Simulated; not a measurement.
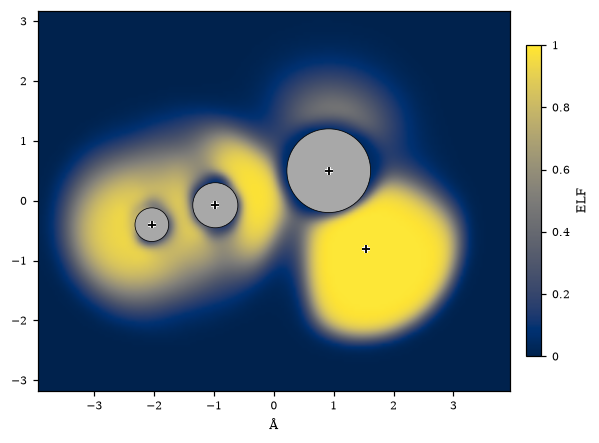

The electron localisation function on a plane through atoms (crosses mark nuclei in the plane; grey discs cover the cores).

Computed with RKS PBE0-D4/def2-TZVPP.

Candidates:
A. CH6AlNO
B. CH3OSi (charge +1)
C. Al2H4

**Which system is this?**

Candidate B: CH3OSi on the plane of atoms C2, Si3 and H5, which holds O, C, Si and H. C–O (1.11 Å): the ELF peaks at about 0.85 between the atoms: a short, multiple covalent bond. C–Si (1.98 Å): the ELF peaks at about 1 between the atoms; a covalent bond.

Time and hardware: 3 timed runs behind this (inputs of 6 to 10 atoms) took 1.8 to 5.5 s of wall time each, on 2 to 4 threads of Arm Neoverse V1 or Intel Xeon at 2.5 GHz. The hosts were shared with other jobs. The program was a development build.
